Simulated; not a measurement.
# CaGe2N3: what a guessed cell relaxes into

Where does this trial cell of CaGe2N3 go when cell and atoms are let free?

Program: an electronic-structure code. Level of theory: DFT PBE, scalar-relativistic, plane waves, PAW. These are calculated values, not measurements.

2 further runs of the same task are left out: 1 that didn't finish, 1 set aside as unsound or not needed.

**1. The structure to begin with**

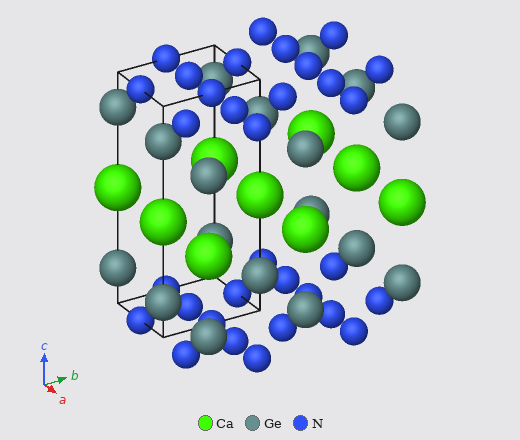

Start, viewed slightly off an axis; calcium green, germanium teal, nitrogen blue. 2×2×1 cells are drawn. Atoms on the faces are drawn again on the opposite ones.

As a file:

```cif
data_structure
_symmetry_space_group_name_H-M 'P6/mmm'
_symmetry_Int_Tables_number 191
_cell_length_a 4.1793
_cell_length_b 4.1793
_cell_length_c 6.8635
_cell_angle_alpha 90.000
_cell_angle_beta 90.000
_cell_angle_gamma 120.000
_cell_volume 103.82
loop_
_atom_site_label
_atom_site_type_symbol
_atom_site_symmetry_multiplicity
_atom_site_Wyckoff_symbol
_atom_site_fract_x
_atom_site_fract_y
_atom_site_fract_z
_atom_site_occupancy
Ca1 Ca 1 b 0.00000 0.00000 0.50000 1
Ge1 Ge 2 e 0.00000 0.00000 0.84803 1
N1 N 3 f 0.50000 0.00000 0.00000 1
```

A structure generator made this guess: random cell by space group and Wyckoff sites (P6/mmm, No. 191). Lengths come from tabulated atomic sizes and are only a guess.

**2. The guess as it stands, on a coarse mesh**

input.yaml

```yaml
crystal:
  lattice:
    - [4.17932683, 0.0, 0.0]
    - [-2.08966342, 3.61940321, 0.0]
    - [0.0, 0.0, 6.86352923]
  atoms:
    - { symbol: Ca, position: [0.0, 0.0, 0.5] }
    - { symbol: Ge, position: [0.0, 0.0, 0.84802563] }
    - { symbol: Ge, position: [0.0, 0.0, 0.15197437] }
    - { symbol: "N", position: [0.5, 0.0, 0.0] }
    - { symbol: "N", position: [0.0, 0.5, 0.0] }
    - { symbol: "N", position: [0.5, 0.5, 0.0] }
basis:
  ecutwfc: 420
kpoints:
  mp_grid: { grid: [6, 6, 4] }
hamiltonian:
  xc: pbe
scf:
  occupations: { method: gaussian, width: 0.1 }
  lower_state_search: "off"
output:
  forces: true
  stress: true
  eigenvalues: true
```

The run is started by

```
dft run input.yaml --threads 1 --pin off --max-ram 2560MiB --backend cpu --events-out ev --progress --plain --runs-dir out
```

Log (excerpt; [...] marks lines left out):

```text
[...]
SCF converged after 10 iterations
Free energy (F): -11544.938240 eV
[...]
E sigma→0 (E₀):  -11544.916922 eV
Entropy (-TS):   -0.042637 eV (-7.106 meV/atom)
Fermi energy:    7.412799 eV
[...]
--- Forces (eV/Å), atoms counted from 1 ---
  atom   1  Ca     0.00000000     0.00000000     0.00000000
  atom   2  Ge     0.00000000     0.00000000    -1.70823067
  atom   3  Ge     0.00000000    -0.00000000     1.70823067
  atom   4  N      0.00000000    -0.00000000     0.00000000
  atom   5  N     -0.00000000     0.00000000     0.00000000
  atom   6  N     -0.00000000    -0.00000000     0.00000000
[...]
--- Stress (GPa, compression-positive) ---
       -0.338483      -0.000000       0.000000
        0.000000      -0.338483       0.000000
        0.000000       0.000000      55.306936
  P = ⅓ Tr σ = 18.2100 GPa (182.100 kbar)
--- Band table (eV; the first three rows and the last of 21) ---
[...]
```

Run time: 5.7 s. Hardware: 1 thread of Arm Neoverse V1, shared host; peak memory 0.37 GiB.

The probe gives pressure 18.2 GPa, largest force 1.71 eV/Å, gap on this mesh none (metal). A cheap, loose relaxation comes first.

[end of part 1 of 3]
